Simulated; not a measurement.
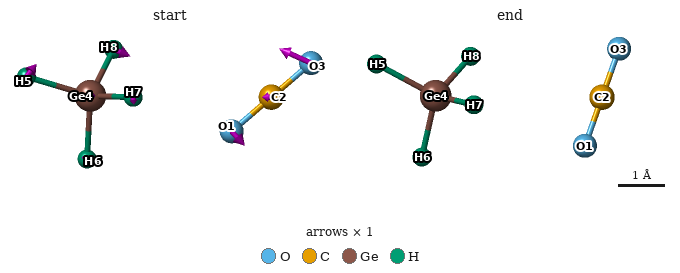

The structure of CH$_{4}$GeO$_{2}$ before (left) and after (right) a relaxation, at one scale. The purple arrows give the displacements, at their true length.

Style: ball-and-stick. Shown from a free direction.

Computed with an electronic-structure code, RKS PBE0-D4/def2-TZVP. Settings: force threshold 0.005 eV/Å; at most 200 steps.

> What changed between the two?

After 22 accepted moves (27 points after the start) the energy has fallen by 1.10 kcal/mol. Largest force component: 1.4 eV/Å at the start, 0.0033 eV/Å at the end. The line search rejected the trial steps at points 4, 9, 13, 16, 19 of the run, counted from 0. The forces were under the threshold at step 8 (counted from 0), but the run went on from there. O3 moves most after the best rigid fit: 0.78 Å. By element the largest moves are O 0.78 Å, H 0.41 Å, C 0.21 Å, Ge 0.12 Å. Near-neighbour distances that change, for instance: C2–O3 1.173 → 1.156 Å, Ge4–H5 1.550 → 1.534 Å, Ge4–H8 1.549 → 1.537 Å.

Limits of the set-up: the start holds two separate molecules, 3.2 Å apart at their closest, whose relative position is a soft coordinate.

The PBE0-D4/def2-TZVP relaxation behind this (8 atoms in its input) took 53 s (wall time) on 4 threads of Arm Neoverse V1. The command was `dft run in.yaml --threads 4 --pin off --events-out ev --progress --plain --max-ram 9574MiB`. The host was shared with other jobs. The program was a development build.
